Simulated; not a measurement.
# CH$_{2}$AgBrGe: what the fields show

```xyz
6

C    -0.9188    0.8744    1.5144
Ag    0.3541   -0.3026    0.1413
Br    1.5901   -1.8511   -1.2398
Ge    0.0596    2.2272    0.7256
H    -1.9598    0.6671    1.2198
H    -0.6903    0.5123    2.5294
```

Geometry: PBE0-D3(BJ)/def2-SVP; core potentials replace the inner electrons of Ag.

The calculation used isolated molecule in a Gaussian basis; Kohn-Sham density functional theory, functional PBE0.

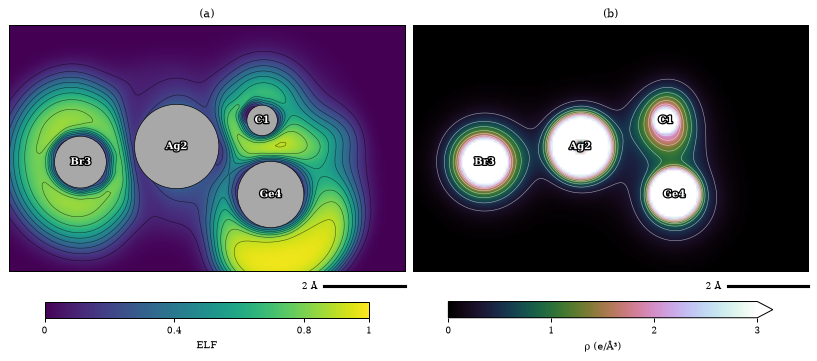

Figure 1. (a) ELF; (b) electron density on the plane of atoms C1, Ag2 and Br3. Grey discs cover the atomic cores in the ELF map.

Q: Read the bonding off the picture.

A:
- Atoms in the plane: C, Ag, Br and Ge.
- C–Ge (1.85 Å): ρ is about 1 e/Å³ halfway; the ELF peaks at about 0.90 in the valence shell of C, 0.7 Å from its nucleus, and is about 0.55 at the midpoint.
- C–Ag (2.21 Å): ρ at the midpoint is about 0.57 e/Å³; the ELF peaks at about 0.80 in the valence shell of C, 0.7 Å from its nucleus, and is about 0.25 at the midpoint.
- Ag–Br (2.42 Å): the density is about 0.54 e/Å³ at the midpoint; the ELF peaks at about 0.70 in the valence shell of Br, 0.9 Å from its nucleus, and is about 0.35 at the midpoint.
- Ag–Ge (2.61 Å): ρ at the midpoint is about 0.37 e/Å³; the ELF is about 0.30 at the midpoint.

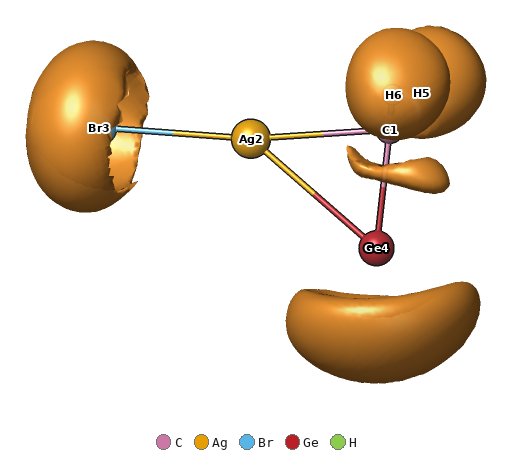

Figure 2. Isosurface of the electron localisation function at 0.8 (orange), seen at a tilt. Core shells and regions of very low density are left out.

Q: Identify the bonds, lone pairs and shells in this picture.

A: The surface consists of two regions around hydrogen nuclei, one ring or bowl of non-bonding electrons around Br, one lobe on Ge, pointing away from the bonds (lone pairs) and one region wrapped around C (its valence shell).

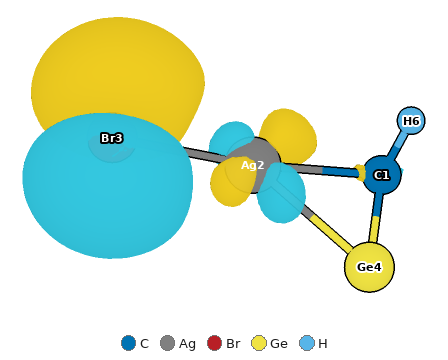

Figure 3. The HOMO−1 at ±0.08 Å⁻³ᐟ² (yellow and cyan are the two phases), seen at a tilt.

Q: Describe this orbital and give its energy.

A: It lies mainly on Br3 (about 90 %) and Ag2 (about 10 %); largely a lone pair of Br3. Its energy is −6.88 eV.

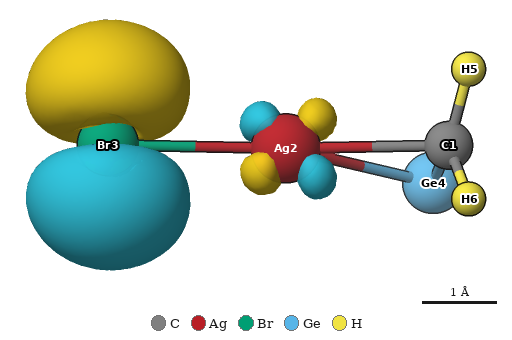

Figure 4. One frontier orbital at ±0.15 Å⁻³ᐟ² (yellow and cyan are the two phases), seen from one side.

Q: Which orbital is it: HOMO or LUMO?

A: The HOMO, at −6.84 eV. Its weight (Hirshfeld) is mainly on Br3 (about 90 %) and Ag2 (about 10 %); largely a lone pair of Br3.

The run behind this (6 atoms in its input) took 11 s on 2 threads of Arm Neoverse V1. Launch command: `dft run input.yaml --threads 2 --pin off --max-ram 4350MiB --events-out events.jsonl --progress --plain --runs-dir runs`. The host was shared with other jobs. The program was a development build.
